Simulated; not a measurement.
The system is Ir wire along [100], 12 atoms a period.

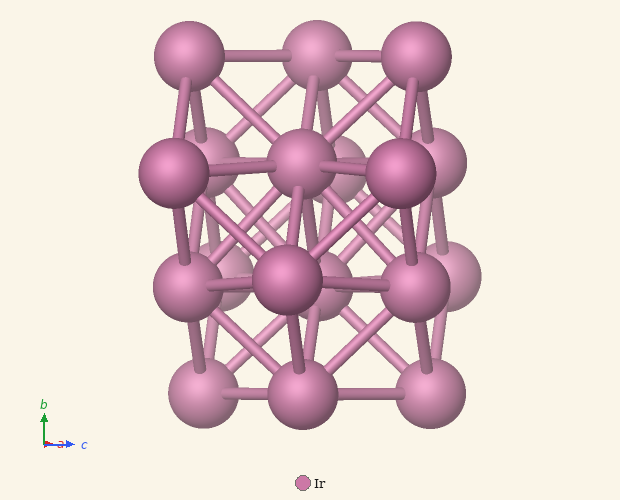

The structure (iridium pink). Some periodic images of atoms are drawn too.

The cell holds 12 atoms: 12 Ir. Its edges and angles: a = 12.605 Å, b = 12.605 Å, c = 3.784 Å, α = 90.0°, β = 90.0°, γ = 90.0°. Vacuum lies along a and b. The structure's axis is c.

```xyz
12
Lattice="12.6050 0.0000 0.0000 0.0000 12.6050 0.0000 0.0000 0.0000 3.7837" Properties=species:S:1:pos:R:3
Ir    3.5104    7.1832    0.0000
Ir    5.2862    5.2862    0.0000
Ir    5.4218    9.0946    0.0000
Ir    7.1832    3.5104    0.0000
Ir    7.3188    7.3188    0.0000
Ir    9.0946    5.4218    0.0000
Ir    3.5104    5.4218    1.8918
Ir    5.4218    3.5104    1.8918
Ir    5.2862    7.3188    1.8918
Ir    7.3188    5.2862    1.8918
Ir    7.1832    9.0946    1.8918
Ir    9.0946    7.1832    1.8918
```

Level of theory: DFT PBE, plane waves, PAW; bands of a perfect wire; PAW set soft_1. Settings: cutoff 420 eV, 1×1×22 k-mesh, smearing width 0.05 eV, PAW set soft 1. Spin-orbit coupling is left out.

Q: Give the electronic bands at this level of theory.

An even count of 204 valence electrons could fill 102 bands, but bands overlap in energy here, so the system is a metal. Of the bands kept, 4 cross the Fermi level on this path.

Electronic bands along the path, in eV, zero at the Fermi level:

```tsv
point	band 98	band 99	band 100	band 101	band 102	band 103	band 104	band 105
Γ	-0.36	-0.36	-0.29	-0.27	0.09	0.29	0.29	0.32
Z	-0.46	-0.21	-0.21	-0.10	-0.10	0.02	0.02	0.15
```

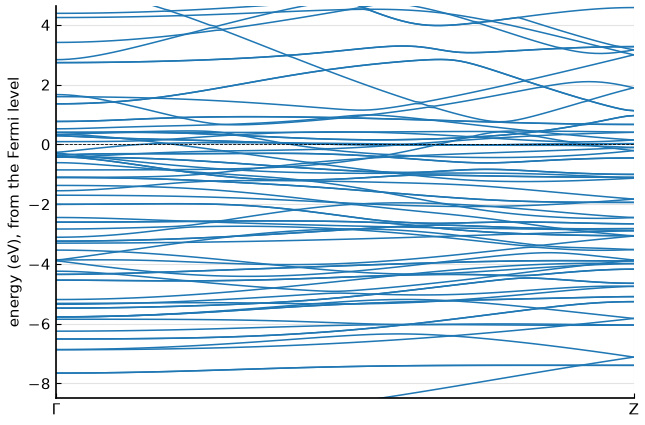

Electronic bands along the path.

Measured cost: 64 s on 4 threads of Intel Xeon Platinum 8488C (Sapphire Rapids), shared host (SCF, bands and DOS, PBE, Ir, 12 atoms, k-mesh 1×1×22, cutoff 420 eV).

[Logs are printed without paths, hosts, clocks, repeated set-up lines and the standing remarks that a program may print on its own settings, such as how far it seeks lower states.]

[Hosts, paths, dates, database ids (printed as entryN), source tags and the programs' standing remarks are cut or masked in the printed files.]
